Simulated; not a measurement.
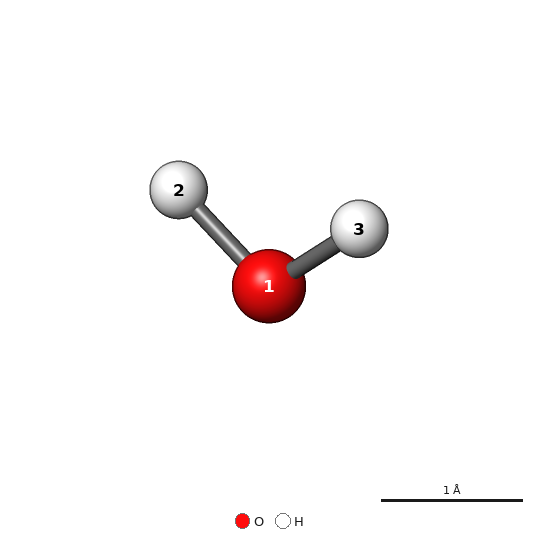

The atoms are numbered. The computed structure is the end point of a PBE0-D4/def2-TZVP optimisation.

Estimate the angles H2–O1–H3.

| angle | degrees |
| --- | --- |
| H2–O1–H3 | 105.1 |

The PBE0-D4/def2-TZVP relaxation behind this (3 atoms in its input) took 0.5 s of wall time on 4 threads of Intel Xeon Platinum 8488C. The host was shared, so the time is rough. The program was a development build.
